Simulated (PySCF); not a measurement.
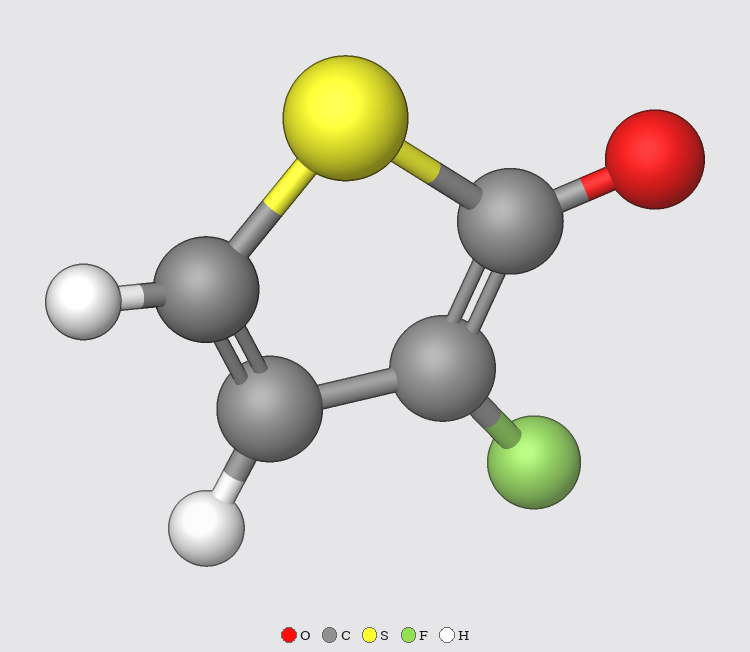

State: charge −1, singlet. Geometry: a frame of a GFN2-xTB molecular-dynamics simulation, not a minimum. Level of theory: PBE0/def2-SVPD, gas phase (PySCF 2.14.0).

Predict the main results.

The species is C4H2FOS(-) (`[O-]c1sccc1F`).
- HOMO energy (Kohn–Sham orbital): −0.31 eV
- mean static polarisability: 80.0 bohr³

The TDDFT PBE0/def2-SVPD run behind this (9 atoms in its input) took 14 s of wall time on one thread of Arm Neoverse V2, with a peak memory of 0.74 GiB. The host was shared, so the time is rough.
